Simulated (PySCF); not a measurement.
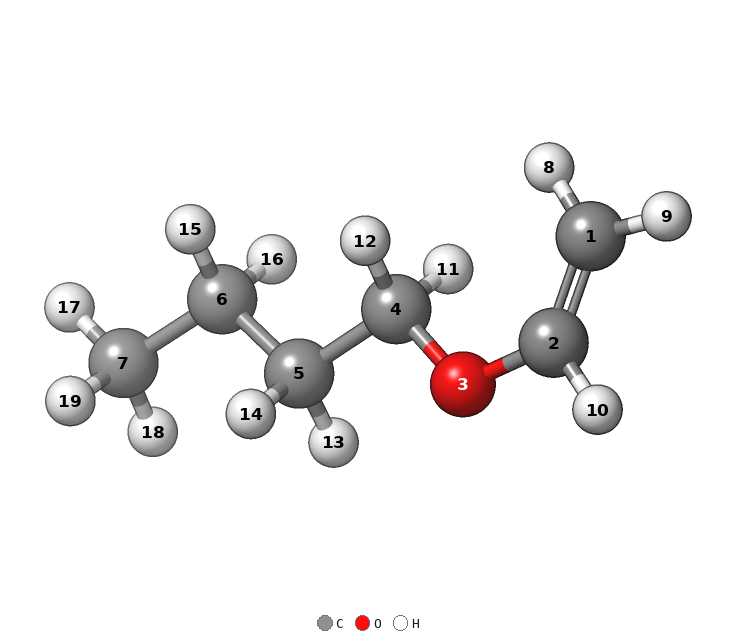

The atoms are numbered. The geometry was computed by an optimisation with PBE0-D3(BJ)/def2-SVP. No frequency run is at hand to confirm it as a minimum.

What are the angles C1–C2–O3, C1–C2–H10, C2–C1–H9, O3–C2–H10, O3–C4–C5, C4–C5–C6, C4–C5–H13, C5–C4–H12, C5–C6–H15, C6–C7–H17, C6–C7–H18, C6–C7–H19?

```csv
angle,degrees
C1–C2–O3,128.1
C1–C2–H10,121.6
C2–C1–H9,118.7
O3–C2–H10,110.3
O3–C4–C5,108.8
C4–C5–C6,112.8
C4–C5–H13,108.6
C5–C4–H12,110.8
C5–C6–H15,109.4
C6–C7–H17,111.6
C6–C7–H18,111.2
C6–C7–H19,111.2
```

Run time: the PBE0-D3(BJ)/def2-SVP geometry optimisation behind this (19 atoms in its input) needed 63 s (wall time) on one thread (processor not recorded).
